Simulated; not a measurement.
The calculation's input:

```
basis:
  gaussian:
    orbitals: def2-TZVPD
crystal:
  periodic: [false, false, false]
  atoms:
    - symbol: C
      position_ang: [-0.614612, 1.279683, -0.415332]
    - symbol: Br
      position_ang: [-0.148886, -0.350438, 2.468565]
    - symbol: Si
      position_ang: [-0.155586, -0.386675, 0.218814]
    - symbol: H
      position_ang: [-1.657011, 1.584118, -0.563240]
    - symbol: H
      position_ang: [0.126806, 2.070975, -0.574472]
    - symbol: H
      position_ang: [1.215967, -0.772764, -0.211938]
    - symbol: H
      position_ang: [-1.147892, -1.416375, -0.194461]
output:
  forces: true
  orbitals: {seedname: orbitals}
hamiltonian:
  xc: {name: PBE0}
magnetization:
  spin_polarized: true
  initial_magnetization: 1
```

Command:

```sh
dft run input.yaml --threads 2 --pin off --max-ram 4350MiB --events-out events.jsonl --progress --plain --runs-dir runs
```

Geometry: r2SCAN-D4/def2-SVP.

Level of theory: isolated molecule in a Gaussian basis; Kohn-Sham density functional theory, functional PBE0.

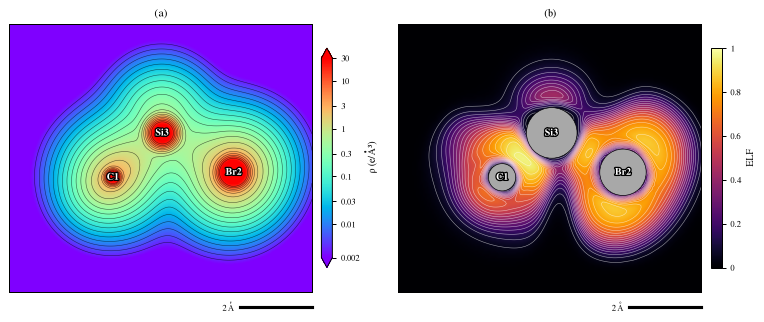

CH4BrSi (SMILES [CH2][SiH2]Br) (doublet). (a) electron density; (b) electron localisation function on the plane of atoms C1, Si3 and Br2. Grey discs cover the atomic cores in the ELF map.

What does the map show?

The section cuts through C, Br and Si sites. C–Si (1.84 Å): the density is about 1 e/Å³ at the midpoint; the ELF peaks at about 0.95 between the atoms; a covalent bond. Si–Br (2.25 Å): ρ is about 0.74 e/Å³ halfway; the ELF peaks at about 0.85 between the atoms, as expected for a shared but strongly polarised pair. The ELF also peaks beside Br2, away from the bonds: non-bonding electrons, paired or unpaired.

Cost: the run behind this (7 atoms in its input) took 8.4 s of wall time on 2 threads of Arm Neoverse V1. The host was shared with other jobs. The program was a development build.
